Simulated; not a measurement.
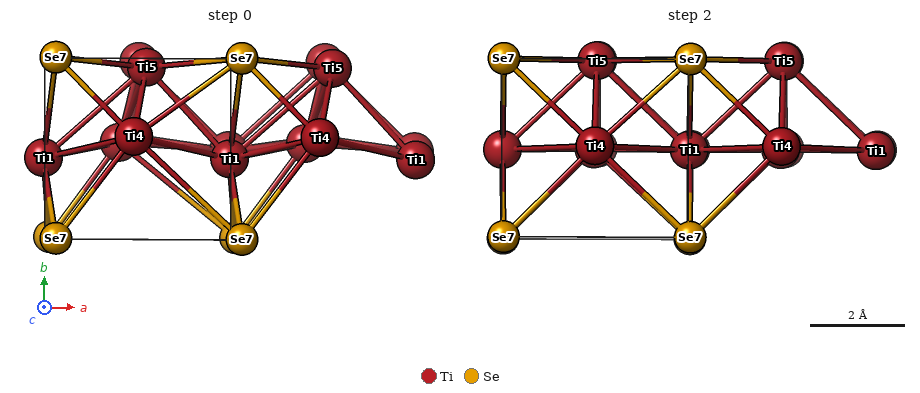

The structure of a crystal of Ti3Se (built on the Cu3Au (L1_2)_221 type) (coarse preliminary run) before (left) and after (right) a relaxation, at one scale.

The picture is a ball-and-stick view of the cell of the calculation, repeated 2 × 1 × 1 with one cell outlined, seen along the c axis.

These are results of an electronic-structure code, DFT PBE, scalar-relativistic, plane waves, PAW, not measurements.

The input:
```yaml
crystal:
  lattice:
    - [-3.9702470296, -0.0207279771, 0.0122135672]
    - [0.0122135672, 0.0094367636, -3.864051054]
    - [-0.0414559542, -8.232976716, 0.0188735273]
  atoms:
    - { symbol: Ti, position: [-0.0061517396, 0.4488437633, 0.7530395963] }
    - { symbol: Ti, position: [0.987677898, 0.4944569221, 0.2579516668] }
    - { symbol: Ti, position: [0.4000528646, 0.5358007612, 0.4800263071] }
    - { symbol: Ti, position: [0.4788759082, 0.5689086944, -0.0028626512] }
    - { symbol: Ti, position: [0.5466637998, 0.9516723522, 0.7665377515] }
    - { symbol: Ti, position: [0.5063062168, 0.9836468848, 0.252898578] }
    - { symbol: Se, position: [1.0605110279, 1.0038140234, 0.9827120055] }
    - { symbol: Se, position: [1.0260640243, 1.0128565988, 0.509696746] }
basis:
  ecutwfc: 420
kpoints:
  mp_grid: { grid: [6, 6, 4] }
hamiltonian:
  xc: pbe
scf:
  occupations: { method: gaussian, width: 0.1 }
output:
  forces: true
  stress: true
  eigenvalues: true
relax:
  adjacent_minimum: "off"
  f_tol: 0.015
  max_steps: 120
  cell: { stress_tol: 0.15 }
```

Launched with:
```bash
dft run input.yaml --threads 1 --pin off --max-ram 2560MiB --backend cpu --events-out ev --progress --plain --runs-dir out
```

### Describe what moved and what it gained.

The run was cut off at its time limit before the relaxation converged, so the last structure is only a point on the way. Ti3 moves most relative to the cell: 0.39 Å roughly along [3 −1 1]. Largest moves by element: Ti 0.39 Å, Se 0.23 Å. Cell: a 3.970 → 3.984 Å (+0.4 %), b 3.864 → 3.803 Å (−1.6 %), c 8.233 → 8.366 Å (+1.6 %), α 90.3° → 89.6°, β 89.4° → 90.4°, γ 90.4° → 90.0°. Volume +0.4 %. Among the contacts that change: Ti3–Ti5 3.331 → 2.870 Å, Ti3–Se8 3.225 → 2.805 Å, Ti1–Ti3 3.294 → 2.923 Å, Ti4–Se7 3.189 → 2.820 Å. The space group stays P1 (No. 1). The energy falls by 2.265 eV per cell of the calculation in 2 geometry steps. Largest force component: 3.3 eV/Å at the start, 0.46 eV/Å at the end. Pressure: 9.26 GPa at the start and 0.88 GPa at the end.

The PBE cell relaxation behind this (8 atoms in its input) was stopped at its time limit after 1.8 min of wall time on one thread of Intel Xeon 6975P-C (Granite Rapids), with a peak memory of 0.71 GiB. The host was shared with other jobs. The program was a development build.
